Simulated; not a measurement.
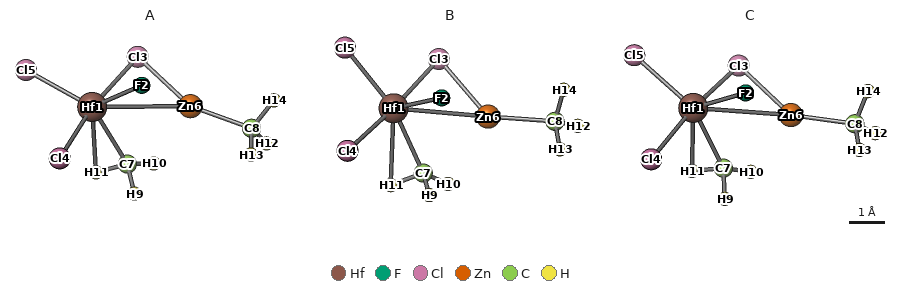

3 geometries from one constrained relaxation of C₂H₆Cl₃FHfZn, in shuffled order. Style: ball-and-stick. Shown at a tilt.

The reaction that was planned forms Hf1–C7, F2–Zn6 and breaks Hf1–F2, Zn6–C7 (atoms numbered from 1 in input order).

All numbers below come from an electronic-structure code, RKS PBE0-D4/def2-SVP. (held fixed: the distance between atoms 1 (Hf) and 7 (C), the distance between atoms 2 (F) and 6 (Zn), the distance between atoms 1 (Hf) and 2 (F), the distance between atoms 6 (Zn) and 7 (C), counting from 1; force threshold 0.04 eV/Å; at most 150 steps)

Put them in the order of the run, from the start to the converged end.

Answer. B, C, A. They are steps 0, 4, 12, at +19.0 kcal/mol, +1.83 kcal/mol relative to the last. The energy falls by 19.0 kcal/mol in 11 accepted moves (12 points after the start). Largest force component left free by the constraints: 1.6 eV/Å at the start, 0.022 eV/Å at the end. The line search rejected the trial step at point 9 of the run, counted from 0. The largest move after the best rigid fit is that of Cl5, 1.18 Å. Largest moves by element: Cl 1.18 Å, H 0.62 Å, F 0.39 Å, Zn 0.36 Å, Hf 0.31 Å, C 0.30 Å. Near-neighbour distances that change, for instance: Zn6–H10 2.475 → 2.260 Å, Hf1–Cl3 2.490 → 2.655 Å, Hf1–Zn6 2.889 → 3.021 Å, Zn6–C8 2.043 → 1.938 Å. Bond angles that change, for instance: Cl5–Hf1–C7 158.3° → 121.7°, F2–Hf1–Cl5 104.7° → 131.7°, Cl3–Zn6–C8 136.6° → 154.8°. The run took about 40 s of wall time on a shared GPU.

Hardware used: one NVIDIA H100 GPU, with 4 threads of AMD EPYC 7R13. The host and GPU were shared with other jobs. The program was a development build.
